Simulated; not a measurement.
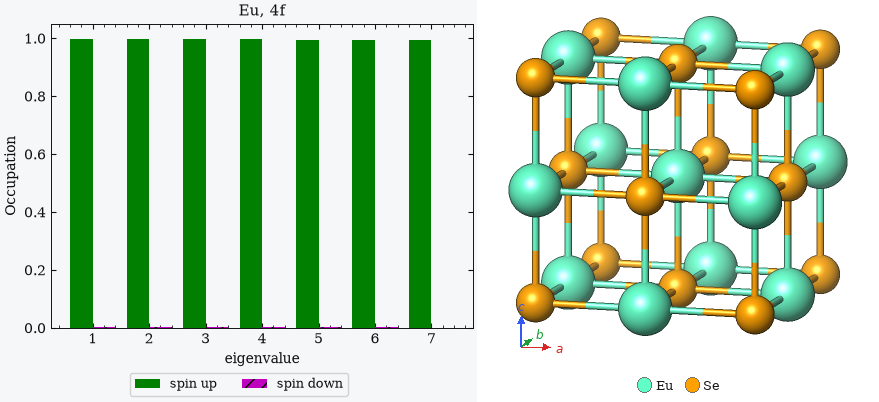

Describe the figure.

Eigenvalues of the local occupation matrix of the f shell (Löwdin-orthogonalised atomic projectors). The structure is drawn too. System: EuSe, space group Fm-3m, 2 atoms in the cell, rocksalt type. Level of theory: DFT PBE+U, scalar-relativistic, plane waves, PAW, Ueff = 5 eV on Eu f, spin-polarised, 4×4×4 k mesh, 420 eV cutoff.

Counting eigenvalues over 0.6 as filled, Eu has 7 filled f states (f⁷), 7 up and 0 down; the eigenvalues sum to 7.0.

The k mesh is coarse for this system. Spin-orbit coupling is left out, which matters for Eu. Open shells can settle in several states, and this one need not be the lowest.

Time and hardware: the PBE+U single point behind this (2 atoms in its input) took 3.3 s (wall time) on 4 threads of AMD EPYC 9R45 (Zen 5), with a peak memory of 0.45 GiB. The host was shared, and the program was a development build.
